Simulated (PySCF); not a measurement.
PS (doublet)

```xyz
2

P     0.0000    0.0000   -0.9681
S     0.0000    0.0000    0.9379
```

The calculation used PBE0/cc-pVDZ(-PP), non-relativistic Hamiltonian with scalar-relativistic core potentials where named, at a bond length of 1.906 Å in PySCF 2.14.0.

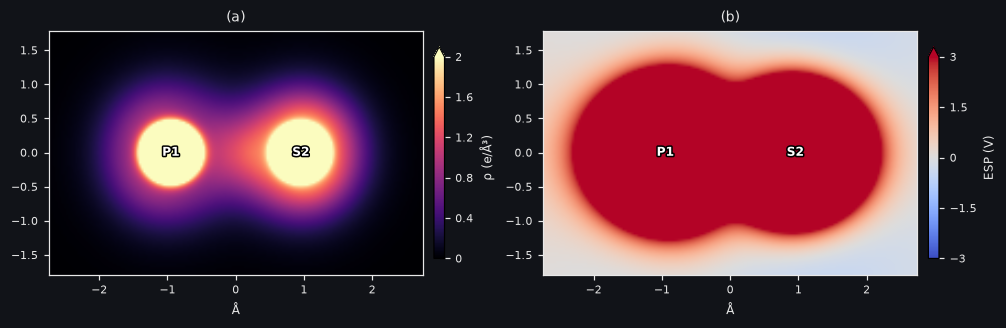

Figure 1. (a) electron density; (b) electrostatic potential on a plane that holds the molecular axis.

Interpret the plot.

Answer.
- The section cuts through P and S sites.
- P–S (1.91 Å): ρ is about 1.2 e/Å³ halfway.
- In this plane, outside the dense part of the molecule, the potential is most negative (−0.4 V) near S2.

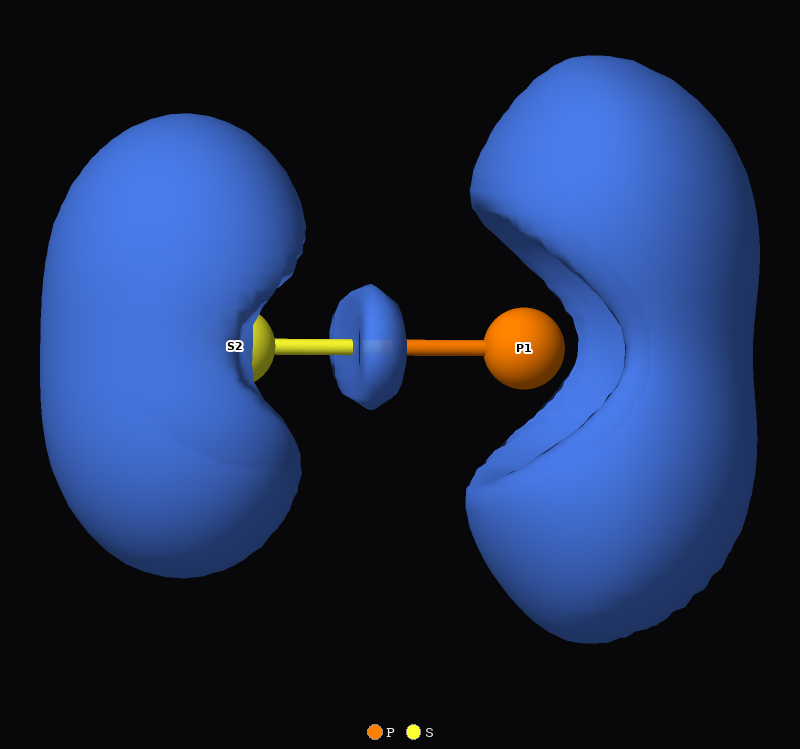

Figure 2. Isosurface of the ELF at 0.8 (blue), seen from one side. Only the valence region is drawn (cores and ρ < 0.01 e/Å³ removed).

What do the ELF domains correspond to?

Answer. The ELF exceeds this value in one region between bonded P–S atoms (shared pairs), one ring or bowl of non-bonding electrons around S and one lobe on P, pointing away from the bonds (non-bonding electrons). Along the contacts the grid gives the following. P–S (1.91 Å): the ELF peaks at about 0.85 between the atoms, as expected for a covalent bond.

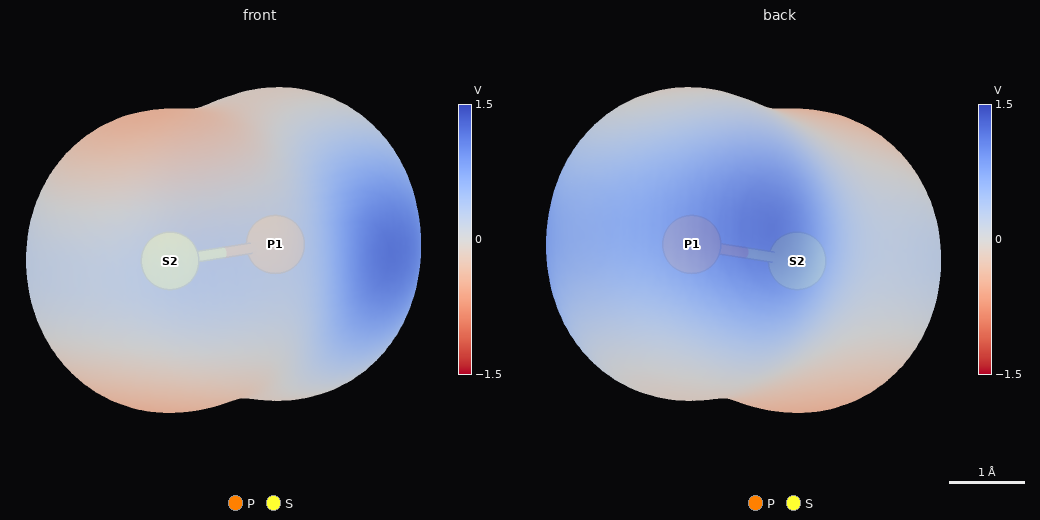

Figure 3. The molecular electrostatic potential painted on the density surface at 0.002 e/bohr³, seen from the front and from behind; red is negative and blue positive.

Which sites attract a positive test charge, and which a negative one?

Answer. A positive charge is drawn to the negative regions and a negative charge to the positive ones. The most negative region (about −0.5 V, or −12 kcal/mol for a unit charge) lies over S2, the most positive (about +1.2 V, or +28 kcal/mol for a unit charge) over P1.
